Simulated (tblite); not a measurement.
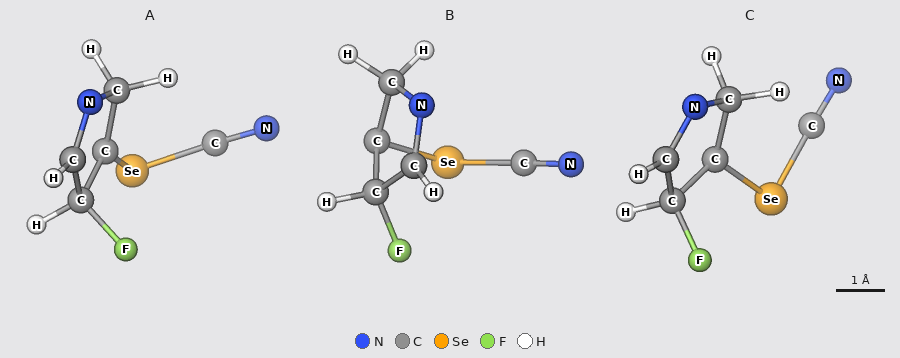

3 geometries from one relaxation of C$_{5}$H$_{4}$FN$_{2}$Se (multiplicity 2), in shuffled order. Style: ball-and-stick. Shown at a tilt.

Level of theory: GFN2-xTB geometry optimisation, gas phase (tblite). 

> Put them in the order of the run, from the start to the converged end.

B, A, C. They are steps 0, 49, 118, at +24.3 kcal/mol, +4.48 kcal/mol relative to the last. The largest move after the best rigid fit is that of an N atom, 2.82 Å. Largest moves by element: N 2.82 Å, H 2.04 Å, C 1.41 Å, Se 0.99 Å, F 0.92 Å. Among the contacts that change: C–Se 1.945 → 1.860 Å, C–Se 1.889 → 1.824 Å, C–C 1.474 → 1.513 Å, C–H 1.126 → 1.096 Å. Among the angles between lasting bonds that change: Se–C–C 111.7° → 125.7°, C–Se–C 108.1° → 95.7°, Se–C–C 106.3° → 118.4°. The energy falls by 24.3 kcal/mol in 118 geometry steps. The run took 0.69 s on 1 thread of Arm Neoverse V2, with other jobs on the host.
